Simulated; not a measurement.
# Ta: one candidate structure, part 2 of 4

Where does Ta go from the start given, trigonal selenium type (P3_121, No. 152)?

DFT r2SCAN, scalar-relativistic, plane waves, PAW. The steps go on from the part before.

**3. A loose first relaxation**

Input file input.yaml:

```yaml
crystal:
  lattice:
    - [3.8615843961, 0.0, 0.0]
    - [-1.9307921981, 3.3442301859, 0.0]
    - [0.0, 0.0, 4.3810967634]
  atoms:
    - { symbol: Ta, position: [0.2254, 0.0, 0.3333333333] }
    - { symbol: Ta, position: [0.0, 0.2254, 0.6666666667] }
    - { symbol: Ta, position: [0.7746, 0.7746, 0.0] }
basis:
  ecutwfc: 500
kpoints:
  mp_grid: { grid: [6, 6, 4] }
hamiltonian:
  xc: r2scan
scf:
  occupations: { method: gaussian, width: 0.1 }
  lower_state_search: "off"
output:
  forces: true
  stress: true
  eigenvalues: true
relax:
  adjacent_minimum: "off"
  f_tol: 0.04
  max_steps: 70
  cell: { stress_tol: 0.4 }
```

Log:

```text
Warning: RAYON_NUM_THREADS=1 ignored (pool sized by the plan → 1); use --threads N
Engine: dft, aarch64-unknown-linux-gnu
Pseudopotentials: kind: paw
Pseudopotential: Ta, paw, valence charge 13, recommended cutoff 500 eV (meta_gga), Ta.paw
Functional definition: r2SCAN
  parameter k0 = 0.174
  parameter k1 = 0.065
  parameter a1 = 4.9479
  exchange = r2scan_x(k0 = k0, k1 = k1, a1 = a1)
  correlation = r2scan_c
Crystal: 3 atoms, lattice volume = 56.578 Å³
Basis set: ecut = 500 eV, 1425 PW (Γ), exchange–correlation on 120×120×128 points (64 copies of the dense FFT grid, shifted against one another)
Bands: 24, of which v1, the nominal top of the filled ones, is band 20 counted from 1 (19 counted from 0)
Symmetry: 6 space group operations
Space group: P3121 (ITA 152), of the structure as read, at distance tolerance 3.8e-5 Å
k-points: 24 of 144 (time reversal used)
Non-local potential: Ta, projectors of the file, l = 0: 3, l = 1: 2, l = 2: 2, l = 3: 1
PAW form: soft (Blöchl's): semilocal exchange-correlation on the pseudo side does not see the compensation charge
PAW frozen core: Ta, regenerated for the run's functional (the file was generated under x = pbe(κ = 0.804, μ = 0.2195149727645171), c = pbe(β = 0.06672455060314922))
PAW one-centre angular grid: Ta, 590 points (default); XC on 160 Gauss nodes
Initial density: superposition of atomic densities (neutral atoms: chi_scale 0, normalization atom), corrected by the library's trained network
Initial wavefunctions: pseudopotential atomic-orbital guess
Functional: x = r2scan, c = r2scan; τ floored in thin density (d = 2e-4 eV/Å³)
SCF iter   1: F=-29822.708732 eV  HF=-29822.538964 eV  |F-HF|=1.70e-1  |Δ(HF+E_count)|=         —  Δρ=1.61e-2  dr2=5.72e-2  dr2_τ=1.87e-1  ethr=1.77e-3  ⟨swp⟩=5.7  Hψ=2565  notcnv=0
preconditioner: auto → Kerker (q_TF=auto, 2.564 Å⁻¹)  [metal: Δε(μ)=0.032 eV  Ē_g=4.732 eV  σ=0.100 eV  W_gap=0.18  n_scr=20 (ndim 8)  ℏωp=19.1 eV  f_vac=0.000  D(μ)=2.71/eV (n_scr^D=22)]
SCF iter   2: F=-29822.719452 eV  HF=-29822.708820 eV  |F-HF|=1.06e-2  |Δ(HF+E_count)|=   1.70e-1  Δρ=1.02e-2  dr2=2.47e-2  dr2_τ=1.40e-3  ethr=1.47e-4  ⟨swp⟩=2.1  Hψ=1158  notcnv=0  defer=3
SCF iter   3: F=-29822.723157 eV  HF=-29822.722712 eV  |F-HF|=4.46e-4  |Δ(HF+E_count)|=   1.39e-2  Δρ=1.25e-3  dr2=5.75e-4  dr2_τ=1.18e-4  ethr=6.35e-5  ⟨swp⟩=2.1  Hψ=897  notcnv=0  defer=3
SCF iter   4: F=-29822.723242 eV  HF=-29822.723184 eV  |F-HF|=5.74e-5  |Δ(HF+E_count)|=   4.72e-4  Δρ=4.82e-4  dr2=1.03e-4  dr2_τ=5.68e-6  ethr=1.47e-6  ⟨swp⟩=2.1  Hψ=886  notcnv=0  defer=3
SCF iter   5: F=-29822.723262 eV  HF=-29822.723258 eV  |F-HF|=3.69e-6  |Δ(HF+E_count)|=   7.36e-5  Δρ=7.86e-5  dr2=2.52e-6  dr2_τ=1.25e-7  ethr=2.63e-7  ⟨swp⟩=2.0  Hψ=852  notcnv=0  defer=3
SCF iter   6: F=-29822.723262 eV  HF=-29822.723262 eV  |F-HF|=3.56e-7  |Δ(HF+E_count)|=   3.72e-6  Δρ=1.98e-5  dr2=1.43e-7  dr2_τ=8.02e-9  ethr=6.47e-9  ⟨swp⟩=2.8  Hψ=947  notcnv=0  defer=3
SCF iter   7: F=-29822.723262 eV  HF=-29822.723262 eV  |F-HF|=1.69e-8  |Δ(HF+E_count)|=   4.39e-7  Δρ=4.45e-6  dr2=8.97e-9  dr2_τ=3.93e-10  ethr=2.56e-10  ⟨swp⟩=6.7  Hψ=2412  notcnv=0
SCF 1 converged in 7 iterations: F = -29822.723262 eV  dr2 = 8.97e-9
relax step   1: F+E_penalty+E_count = -29822.72326200 eV  Δ(F+E_penalty+E_count) = +0.000e0 eV  max|allowed force component| = 1.139e1 eV/Å  Δτ_max = 0.0000 Å  P = +46.875 GPa  Ω = 56.578 Å³  (7 SCF iters, dr2 threshold 1.00e-7 eV, accepted)
Crystal: 3 atoms, lattice volume = 59.416 Å³
Basis set: ecut = 500 eV, 1499 PW (Γ), exchange–correlation on 120×120×128 points (64 copies of the dense FFT grid, shifted against one another)
Initial density: handed on by an earlier stage of this run
Initial wavefunctions: those handed on with the density
SCF iter   1: F=-29826.467417 eV  HF=-29825.820035 eV  |F-HF|=6.47e-1  |Δ(HF+E_count)|=         —  Δρ=4.40e-2  dr2=1.96e0  dr2_τ=8.93e0  ethr=3.10e-3  ⟨swp⟩=7.6  Hψ=3242  notcnv=0
preconditioner: auto → Kerker (q_TF=auto, 2.543 Å⁻¹)  [metal: Δε(μ)=0.052 eV  Ē_g=4.133 eV  σ=0.100 eV  W_gap=0.28  n_scr=20 (ndim 8)  ℏωp=18.7 eV  f_vac=0.000  D(μ)=3.15/eV (n_scr^D=22)]
SCF iter   2: F=-29827.594909 eV  HF=-29827.611663 eV  |F-HF|=1.68e-2  |Δ(HF+E_count)|=    1.79e0  Δρ=1.78e-2  dr2=1.87e-1  dr2_τ=2.42e-2  ethr=3.10e-3  ⟨swp⟩=2.3  Hψ=1160  notcnv=0  defer=3
SCF iter   3: F=-29827.640849 eV  HF=-29827.651366 eV  |F-HF|=1.05e-2  |Δ(HF+E_count)|=   3.97e-2  Δρ=8.23e-3  dr2=4.44e-2  dr2_τ=1.84e-3  ethr=4.80e-4  ⟨swp⟩=3.0  Hψ=1191  notcnv=0  defer=3
SCF iter   4: F=-29827.655063 eV  HF=-29827.654055 eV  |F-HF|=1.01e-3  |Δ(HF+E_count)|=   2.69e-3  Δρ=1.42e-3  dr2=1.11e-3  dr2_τ=7.25e-5  ethr=1.14e-4  ⟨swp⟩=2.1  Hψ=884  notcnv=0  defer=3
SCF iter   5: F=-29827.655454 eV  HF=-29827.655330 eV  |F-HF|=1.24e-4  |Δ(HF+E_count)|=   1.28e-3  Δρ=4.15e-4  dr2=1.03e-4  dr2_τ=1.07e-5  ethr=2.85e-6  ⟨swp⟩=2.9  Hψ=1094  notcnv=0  defer=3
SCF iter   6: F=-29827.655492 eV  HF=-29827.655485 eV  |F-HF|=6.87e-6  |Δ(HF+E_count)|=   1.55e-4  Δρ=1.64e-4  dr2=1.56e-5  dr2_τ=1.28e-6  ethr=2.63e-7  ⟨swp⟩=2.8  Hψ=984  notcnv=0  defer=3
SCF iter   7: F=-29827.655497 eV  HF=-29827.655497 eV  |F-HF|=7.02e-7  |Δ(HF+E_count)|=   1.25e-5  Δρ=5.58e-5  dr2=2.42e-6  dr2_τ=4.70e-8  ethr=4.00e-8  ⟨swp⟩=2.0  Hψ=757  notcnv=0  defer=3
SCF iter   8: F=-29827.655497 eV  HF=-29827.655497 eV  |F-HF|=1.71e-7  |Δ(HF+E_count)|=   1.25e-7  Δρ=1.77e-5  dr2=3.16e-7  dr2_τ=2.99e-9  ethr=6.20e-9  ⟨swp⟩=2.0  Hψ=753  notcnv=0  defer=3
SCF iter   9: F=-29827.655497 eV  HF=-29827.655497 eV  |F-HF|=3.67e-8  |Δ(HF+E_count)|=   4.40e-8  Δρ=7.44e-6  dr2=6.20e-8  dr2_τ=6.91e-10  ethr=7.69e-10  ⟨swp⟩=6.2  Hψ=2268  notcnv=0
SCF 2 converged in 9 iterations: F = -29827.655497 eV  dr2 = 6.20e-8
relax step   2: F+E_penalty+E_count = -29827.65549730 eV  Δ(F+E_penalty+E_count) = -4.932e0 eV  max|allowed force component| = 5.011e0 eV/Å  Δτ_max = 0.1932 Å  P = +11.576 GPa  Ω = 59.416 Å³  energy of the carried Pulay correction = -9.509e-4 eV  (9 SCF iters, dr2 threshold 3.00e-7 eV, accepted)
Crystal: 3 atoms, lattice volume = 57.860 Å³
Basis set: ecut = 500 eV, 1473 PW (Γ), exchange–correlation on 120×120×128 points (64 copies of the dense FFT grid, shifted against one another)
iter 1 solved again at ethr=2.79e-3 eV; its pass at ethr=3.10e-3 eV (dr2=1.09e0 eV) is discarded
SCF iter   1: F=-29829.019545 eV  HF=-29828.028372 eV  |F-HF|=9.91e-1  |Δ(HF+E_count)|=         —  Δρ=3.88e-2  dr2=1.09e0  dr2_τ=6.74e0  ethr=2.79e-3  ⟨swp⟩=1.0  Hψ=4053  notcnv=0
preconditioner: auto → Kerker (q_TF=auto, 2.555 Å⁻¹)  [metal: Δε(μ)=0.049 eV  Ē_g=4.401 eV  σ=0.100 eV  W_gap=0.26  n_scr=20 (ndim 8)  ℏωp=18.9 eV  f_vac=0.000  D(μ)=3.02/eV (n_scr^D=22)]
SCF iter   2: F=-29829.520501 eV  HF=-29829.546106 eV  |F-HF|=2.56e-2  |Δ(HF+E_count)|=    1.52e0  Δρ=1.96e-2  dr2=1.98e-1  dr2_τ=1.19e-2  ethr=2.79e-3  ⟨swp⟩=2.5  Hψ=1030  notcnv=0
SCF iter   3: F=-29829.556455 eV  HF=-29829.566896 eV  |F-HF|=1.04e-2  |Δ(HF+E_count)|=   2.08e-2  Δρ=6.91e-3  dr2=3.33e-2  dr2_τ=1.96e-3  ethr=5.08e-4  ⟨swp⟩=3.0  Hψ=1121  notcnv=0  defer=2
SCF iter   4: F=-29829.565251 eV  HF=-29829.565934 eV  |F-HF|=6.83e-4  |Δ(HF+E_count)|=   9.62e-4  Δρ=1.38e-3  dr2=1.48e-3  dr2_τ=3.38e-5  ethr=8.55e-5  ⟨swp⟩=2.0  Hψ=849  notcnv=0  defer=2
SCF iter   5: F=-29829.565783 eV  HF=-29829.565832 eV  |F-HF|=4.88e-5  |Δ(HF+E_count)|=   1.02e-4  Δρ=3.32e-4  dr2=1.05e-4  dr2_τ=4.64e-6  ethr=3.79e-6  ⟨swp⟩=2.7  Hψ=1059  notcnv=0  defer=2
SCF iter   6: F=-29829.565815 eV  HF=-29829.565821 eV  |F-HF|=6.00e-6  |Δ(HF+E_count)|=   1.10e-5  Δρ=1.05e-4  dr2=1.17e-5  dr2_τ=3.29e-7  ethr=2.70e-7  ⟨swp⟩=2.3  Hψ=805  notcnv=0  defer=2
SCF iter   7: F=-29829.565819 eV  HF=-29829.565819 eV  |F-HF|=6.52e-7  |Δ(HF+E_count)|=   1.81e-6  Δρ=3.74e-5  dr2=1.35e-6  dr2_τ=2.66e-8  ethr=3.00e-8  ⟨swp⟩=2.3  Hψ=804  notcnv=0  defer=2
SCF iter   8: F=-29829.565819 eV  HF=-29829.565819 eV  |F-HF|=6.43e-8  |Δ(HF+E_count)|=   2.16e-7  Δρ=1.09e-5  dr2=1.17e-7  dr2_τ=2.59e-9  ethr=7.69e-10  ⟨swp⟩=7.2  Hψ=2783  notcnv=0
SCF 3 converged in 8 iterations: F = -29829.565819 eV  dr2 = 1.17e-7
relax step   3: F+E_penalty+E_count = -29829.56581898 eV  Δ(F+E_penalty+E_count) = -1.910e0 eV  max|allowed force component| = 1.289e0 eV/Å  Δτ_max = 0.1770 Å  P = +7.005 GPa  Ω = 57.860 Å³  energy of the carried Pulay correction = -4.354e-4 eV  (8 SCF iters, dr2 threshold 3.00e-7 eV, accepted)
[... from here on, the SCF cycles and remarks between the steps are left out ...]
relax step   4: F+E_penalty+E_count = -29830.16256736 eV  Δ(F+E_penalty+E_count) = -5.967e-1 eV  max|allowed force component| = 5.145e-1 eV/Å  Δτ_max = 0.0684 Å  P = +4.541 GPa  Ω = 57.771 Å³  energy of the carried Pulay correction = -4.056e-4 eV  (8 SCF iters, dr2 threshold 3.00e-7 eV, accepted)
relax step   5: F+E_penalty+E_count = -29830.83993599 eV  Δ(F+E_penalty+E_count) = -6.774e-1 eV  max|allowed force component| = 6.783e-1 eV/Å  Δτ_max = 0.0104 Å  P = +0.654 GPa  Ω = 57.777 Å³  energy of the carried Pulay correction = -4.075e-4 eV  (8 SCF iters, dr2 threshold 3.00e-7 eV, accepted)
relax step   6: F+E_penalty+E_count = -29831.50826686 eV  Δ(F+E_penalty+E_count) = -6.683e-1 eV  max|allowed force component| = 6.111e-1 eV/Å  Δτ_max = 0.0060 Å  P = -0.964 GPa  Ω = 57.181 Å³  energy of the carried Pulay correction = -2.060e-4 eV  (7 SCF iters, dr2 threshold 3.00e-7 eV, accepted)
relax step   7: F+E_penalty+E_count = -29832.10971345 eV  Δ(F+E_penalty+E_count) = -6.014e-1 eV  max|allowed force component| = 3.320e-1 eV/Å  Δτ_max = 0.0066 Å  P = -1.208 GPa  Ω = 56.040 Å³  energy of the carried Pulay correction = +1.854e-4 eV  (7 SCF iters, dr2 threshold 3.00e-7 eV, accepted)
relax step   8: F+E_penalty+E_count = -29832.58196009 eV  Δ(F+E_penalty+E_count) = -4.722e-1 eV  max|allowed force component| = 2.114e-1 eV/Å  Δτ_max = 0.0064 Å  P = +0.493 GPa  Ω = 54.424 Å³  energy of the carried Pulay correction = +7.538e-4 eV  (6 SCF iters, dr2 threshold 3.00e-7 eV, accepted)
relax step   9: F+E_penalty+E_count = -29832.89919882 eV  Δ(F+E_penalty+E_count) = -3.172e-1 eV  max|allowed force component| = 6.682e-1 eV/Å  Δτ_max = 0.0263 Å  P = +2.751 GPa  Ω = 53.638 Å³  energy of the carried Pulay correction = +1.037e-3 eV  (7 SCF iters, dr2 threshold 3.00e-7 eV, accepted)
relax step  10: F+E_penalty+E_count = -29832.91591957 eV  Δ(F+E_penalty+E_count) = -1.672e-2 eV  max|allowed force component| = 2.376e-1 eV/Å  Δτ_max = 0.0360 Å  P = -4.088 GPa  Ω = 55.514 Å³  energy of the carried Pulay correction = +3.687e-4 eV  (7 SCF iters, dr2 threshold 3.00e-7 eV, accepted)
relax step  11: F+E_penalty+E_count = -29832.96460147 eV  Δ(F+E_penalty+E_count) = -4.868e-2 eV  max|allowed force component| = 3.209e-1 eV/Å  Δτ_max = 0.0368 Å  P = +2.999 GPa  Ω = 53.439 Å³  energy of the carried Pulay correction = +1.109e-3 eV  (6 SCF iters, dr2 threshold 3.00e-7 eV, accepted)
relax step  12: F+E_penalty+E_count = -29832.98821782 eV  Δ(F+E_penalty+E_count) = -2.362e-2 eV  max|allowed force component| = 2.403e-3 eV/Å  Δτ_max = 0.0211 Å  P = -1.745 GPa  Ω = 54.524 Å³  energy of the carried Pulay correction = +7.184e-4 eV  (7 SCF iters, dr2 threshold 3.00e-7 eV, accepted)
relax step  13: F+E_penalty+E_count = -29832.99661251 eV  Δ(F+E_penalty+E_count) = -8.395e-3 eV  max|allowed force component| = 3.618e-3 eV/Å  Δτ_max = 0.0005 Å  P = -0.188 GPa  Ω = 54.126 Å³  energy of the carried Pulay correction = +8.605e-4 eV  (5 SCF iters, dr2 threshold 3.00e-7 eV, accepted)
relax step  14: F+E_penalty+E_count = -29832.99744316 eV  Δ(F+E_penalty+E_count) = -8.306e-4 eV  max|allowed force component| = 6.951e-5 eV/Å  Δτ_max = 0.0003 Å  P = +0.036 GPa  Ω = 54.054 Å³  energy of the carried Pulay correction = +8.865e-4 eV  (5 SCF iters, dr2 threshold 3.00e-7 eV, accepted)
Basis set: ecut = 500 eV, 1361 PW (Γ), exchange–correlation on 144×144×96 points (64 copies of the dense FFT grid, shifted against one another)
Initial wavefunctions: pseudopotential atomic-orbital guess (no wavefunctions were taken with the density)
iter 1 solved again at ethr=1.52e-7 eV; its pass at ethr=3.10e-3 eV (dr2=5.94e-5 eV) is discarded
SCF iter   1: F=-29833.004010 eV  HF=-29833.003536 eV  |F-HF|=4.74e-4  |Δ(HF+E_count)|=         —  Δρ=1.07e-3  dr2=5.29e-5  dr2_τ=4.81e-4  ethr=1.52e-7  ⟨swp⟩=3.4  Hψ=4114  notcnv=0
preconditioner: auto → none  [metal: Δε(μ)=0.079 eV  Ē_g=4.661 eV  σ=0.100 eV  W_gap=0.42  n_scr=8 (ndim 8)  ℏωp=19.6 eV  f_vac=0.000  D(μ)=3.97/eV (n_scr^D=44)]
SCF iter   2: F=-29833.004019 eV  HF=-29833.003905 eV  |F-HF|=1.14e-4  |Δ(HF+E_count)|=   3.69e-4  Δρ=5.31e-4  dr2=1.26e-5  dr2_τ=3.55e-5  ethr=1.36e-7  ⟨swp⟩=2.0  Hψ=905  notcnv=0
SCF iter   3: F=-29833.004015 eV  HF=-29833.004015 eV  |F-HF|=1.55e-7  |Δ(HF+E_count)|=   1.10e-4  Δρ=2.68e-5  dr2=1.33e-7  dr2_τ=6.51e-8  ethr=3.24e-8  ⟨swp⟩=2.0  Hψ=1056  notcnv=0
SCF iter   4: F=-29833.004018 eV  HF=-29833.004018 eV  |F-HF|=1.28e-8  |Δ(HF+E_count)|=   3.44e-6  Δρ=9.55e-6  dr2=1.78e-8  dr2_τ=5.31e-9  ethr=3.41e-10  ⟨swp⟩=2.0  Hψ=961  notcnv=0
SCF iter   5: F=-29833.004018 eV  HF=-29833.004018 eV  |F-HF|=1.60e-8  |Δ(HF+E_count)|=   2.17e-8  Δρ=3.29e-6  dr2=1.94e-8  dr2_τ=4.25e-10  ethr=4.55e-11  ⟨swp⟩=2.0  Hψ=976  notcnv=0
SCF iter   6: F=-29833.004018 eV  HF=-29833.004018 eV  |F-HF|=6.91e-11  |Δ(HF+E_count)|=   5.72e-9  Δρ=5.46e-7  dr2=1.02e-10  dr2_τ=6.07e-11  ethr=4.92e-12  ⟨swp⟩=2.9  Hψ=2329  notcnv=0
SCF 15 converged in 6 iterations: F = -29833.004018 eV  dr2 = 1.02e-10
relax step  15: F+E_penalty+E_count = -29833.00401837 eV  Δ(F+E_penalty+E_count) = -6.575e-3 eV  max|allowed force component| = 8.657e-5 eV/Å  Δτ_max = 0.0000 Å  P = +0.125 GPa  Ω = 54.054 Å³  stress off target by 1.49e-1 GPa  SCF on the basis re-selected at this cell (its energy is not comparable with the rows above)  (6 SCF iters)
basis re-selected at this cell: Δ(F+E_penalty+E_count) = -6.575e-3 eV, ΔP = +0.089 GPa vs the last step (what re-selecting the basis moved, of the pressure what is left beyond the Pulay correction that the steps carried, after the strain that the cell walked since its last selection, with what the two solves' SCF thresholds leave and, on support functions, any second-order correction that the steps lacked; it is no measure of the basis error at this ecutwfc). The dense FFT grid was sized anew with the basis: this SCF ran on 36×36×24 points, the steps before it on 30×30×32, so part of this shift can come from that change (see relax.cell in the input reference). This SCF's stress stands 1.49e-1 GPa from its target on what of the cell is left free (relax.cell.stress_tol is 4.00e-1 GPa) and its largest allowed force component is 8.66e-5 eV/Å (relax.f_tol is 4.00e-2 eV/Å): within both
SCF converged after 6 iterations
Free energy (F): -29833.004018 eV
Harris-Foulkes:  -29833.004018 eV  (|F-HF|=6.91e-11)
Internal energy: -29832.984205 eV  (E = F + TS)
E sigma→0 (E₀):  -29832.994112 eV
Entropy (-TS):   -0.019814 eV (-6.605 meV/atom)
Fermi energy:    18.397287 eV
--- Per-component energies (eV) ---
  E_band       = -349.472390
  E_kinetic    = 1101.231414
  E_local      = -1645.450983  (includes V_loc(G=0)·N_el)
  E_nonlocal   = 45.180495
  E_hartree    = 571.925609
  E_xc         = -613.305708
  E_vxc        = -666.327530  (∫ρ·V_xc dr)
  E_paw        = -25269.131820  (= ΣΔE_a)
  E_vpaw       = -361.643297  (= ΣTr[D̂ρ^β])
  E_aug_tail   = 0.000246  (compensation charges beyond the density's cutoff)
  E_vtau       = 33.686203  (kinetic-family band-sum trace: ∫τ·v_τ [+ j·A + Jᵃ·Aᵃ] dr)
  E_ewald      = -4021.164616
  E_core_change = -2.268841  (= ΣΔE_core)
  E_smearing   = -0.019814  (= −TS)
  E_closure    = -0.000000  (closes the sum)
  Σ components = -29833.004018   (vs F -29833.004018, Δ=0.00e0)
--- Forces (eV/Å), atoms counted from 1 ---
  atom   1  Ta     0.00008657     0.00000000    -0.00000000
  atom   2  Ta    -0.00004329     0.00007497     0.00000000
  atom   3  Ta    -0.00004329    -0.00007497    -0.00000000
  max |Σ_I F_I| component: 1.36e-20 eV/Å
--- Stress (GPa, compression-positive) ---
        0.149482      -0.000000       0.000000
       -0.000000       0.149482       0.000000
        0.000000       0.000000       0.074714
  P = ⅓ Tr σ = 0.1246 GPa (1.246 kbar)
--- Band table (eV; the first three rows and the last of 24) ---
  k-point 0: bands = ["-50.4133", "-50.2573", "-50.2573", "-16.5457", "-16.5457", "-16.5457", "-16.5457", "-15.9206", "-15.9206", "-15.7392", "-15.6464", "-15.6464", "10.1871", "16.0951", "16.0951", "17.4193", "17.4194", "17.4194", "17.4194", "19.0618", "19.0618", "19.7870", "22.8500", "22.8500"]
  k-point 1: bands = ["-50.3748", "-50.2762", "-50.2165", "-16.5980", "-16.5980", "-16.3055", "-16.3055", "-16.2984", "-16.1692", "-16.1389", "-15.7237", "-15.7237", "11.8612", "15.6487", "15.6487", "16.9830", "17.2256", "17.2256", "18.1118", "18.1118", "19.2263", "21.7416", "22.7662", "22.7662"]
  k-point 2: bands = ["-50.3082", "-50.3082", "-50.1903", "-16.5805", "-16.5805", "-16.5671", "-16.5671", "-16.4501", "-15.9675", "-15.9675", "-15.9675", "-15.9675", "14.5391", "14.5391", "15.3851", "15.3851", "16.9672", "16.9672", "16.9672", "16.9673", "23.5815", "23.5815", "23.5815", "23.5815"]
  k-point 23: bands = ["-50.2691", "-50.2691", "-50.2691", "-16.8049", "-16.8049", "-16.8049", "-16.1574", "-16.1574", "-16.1574", "-15.9035", "-15.9035", "-15.9035", "14.9558", "14.9558", "14.9558", "17.7126", "17.7126", "17.7127", "18.1717", "18.1717", "18.1717", "20.7525", "20.7525", "20.7525"]
--- Relaxed structure (14 steps of the walk, 14 accepted, 1 SCFs on fresh bases) ---
  F+E_penalty+E_count = -29833.00401837 eV   max|allowed force component| = 8.657e-5 eV/Å   (the final SCF, on the basis selected at the relaxed cell)
  cell:  # Å, volume = 54.0538 Å³
    - [4.6143031254417775, 3.44946024318997e-11, -3.3653454873485214e-17]
    - [-2.307151562750762, 3.9961037273772657, 1.6826727436742595e-17]
    - [-3.818097109878607e-17, -2.8544386783882592e-28, 2.9314536347223585]
  atoms:
    - { symbol: Ta, position: [0.333331767340299, 1.0750737769320953e-17, 0.3333333333333333] }
    - { symbol: Ta, position: [8.878304860567606e-17, 0.3333317673402989, 0.6666666666666666] }
    - { symbol: Ta, position: [0.6666682326597012, 0.6666682326597012, -3.048958975477469e-18] }
```

It took 2.1 min on 1 thread of an Arm CPU, shared host; peak memory 0.46 GiB.

The steps of the relaxation:

| step | energy from step 1 (eV/cell) | largest force component (eV/Å) | pressure (GPa) | volume (Å³) |
| --- | --- | --- | --- | --- |
| 1 | 0.0000 | 11.3920 | 46.87 | 56.58 |
| 2 | -4.9322 | 5.0111 | 11.58 | 59.42 |
| 3 | -6.8426 | 1.2887 | 7.01 | 57.86 |
| 4 | -7.4393 | 0.5145 | 4.54 | 57.77 |
| 5 | -8.1167 | 0.6783 | 0.65 | 57.78 |
| 6 | -8.7850 | 0.6111 | -0.96 | 57.18 |
| 7 | -9.3865 | 0.3320 | -1.21 | 56.04 |
| 8 | -9.8587 | 0.2114 | 0.49 | 54.42 |
| 9 | -10.1759 | 0.6682 | 2.75 | 53.64 |
| 10 | -10.1927 | 0.2376 | -4.09 | 55.51 |
| 11 | -10.2413 | 0.3209 | 3.00 | 53.44 |
| 12 | -10.2650 | 0.0024 | -1.74 | 54.52 |
| 13 | -10.2734 | 0.0036 | -0.19 | 54.13 |
| 14 | -10.2742 | 0.0001 | 0.04 | 54.05 |
| 15 | -10.2808 | 0.0001 | 0.12 | 54.05 |

Step 1 is the start. Step 15 repeats the geometry before it on a plane-wave basis chosen anew for that cell, so its energy need not be comparable with the rows above.

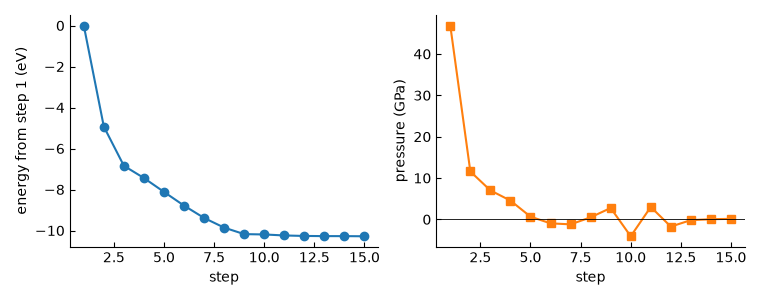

Energy and pressure along the relaxation.

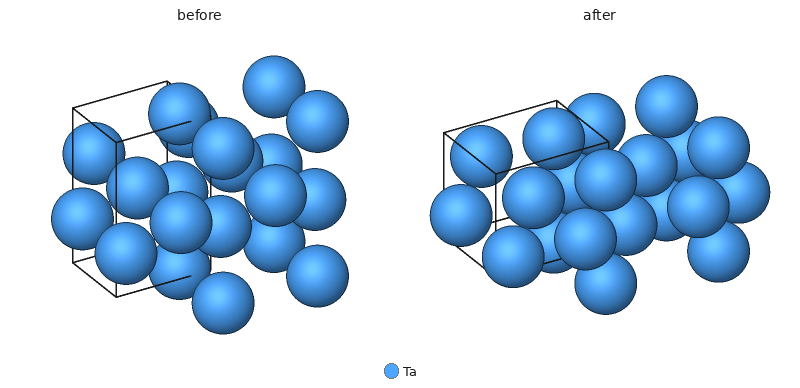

Before and after, at one scale.

|  | before | after | change |
| --- | --- | --- | --- |
| a (Å) | 3.862 | 4.614 | +19.5 % |
| b (Å) | 3.862 | 4.614 | +19.5 % |
| c (Å) | 4.381 | 2.931 | -33.1 % |
| volume (Å³/atom) | 18.86 | 18.02 | -4.5 % |
| shortest distance (Å) | 2.099 | 2.838 | +35.2 % |
| space group (0.01 Å) | P3_121 | R-3m | changed |

(Continued in part 3 of 4.)
